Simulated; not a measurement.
System: NbFeF$_{6}$, space group P1 (No. 1), 8 atoms in the cell, a distorted cell.

```yaml
crystal:
  lattice:
    - [5.58330, 0.07397, 0.00822]
    - [-2.72759, 4.73005, 0.07126]
    - [-2.76318, 1.62735, 4.76272]
  atoms:
    - { symbol: F, position: [0.34486, 0.25523, 0.24361] }
    - { symbol: F, position: [0.75619, 0.84569, 0.26915] }
    - { symbol: F, position: [0.16432, 0.66653, 0.24234] }
    - { symbol: F, position: [0.67221, 0.72959, 0.74362] }
    - { symbol: F, position: [0.26606, 0.17349, 0.75568] }
    - { symbol: F, position: [0.83954, 0.34319, 0.72545] }
    - { symbol: Fe, position: [0.01742, 0.99046, 0.00934] }
    - { symbol: Nb, position: [0.51066, 0.50542, 0.48722] }
```

Level of theory: DFT with r2SCAN, PAW plane waves, Ueff = 1.56 eV on Nb d, spin-polarised, 4×4×4 k mesh, 500 eV cutoff.

What does the calculation give for the electronic structure?

There is a gap; over the k points computed it is 0.85 eV. By projected weight, the top eV of the valence band is Fe 3d (50 %), Nb 4d (35 %) and F 2p (15 %); the bottom eV of the conduction band is Nb 4d (55 %) and Fe 3d (35 %). The two spin channels differ: the cell has a net moment of 5.0 μB, with spin up in the majority.

Gaps of Fe, Co and Ni magnets come out somewhat low on these PAW datasets. This magnetic state lies 6 meV an atom above the lowest one found.

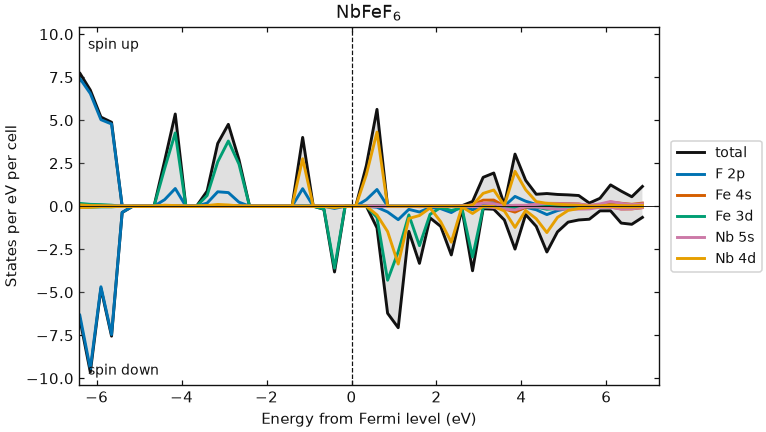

Density of states. Energies are counted from the Fermi level. The partial curves are projected on Löwdin-orthogonalised atomic shells. Spin-down states are drawn negative.

Timing: the run behind this (8 atoms in its input) took 2.3 min (wall time) on one thread (processor not recorded). The program was a development build.
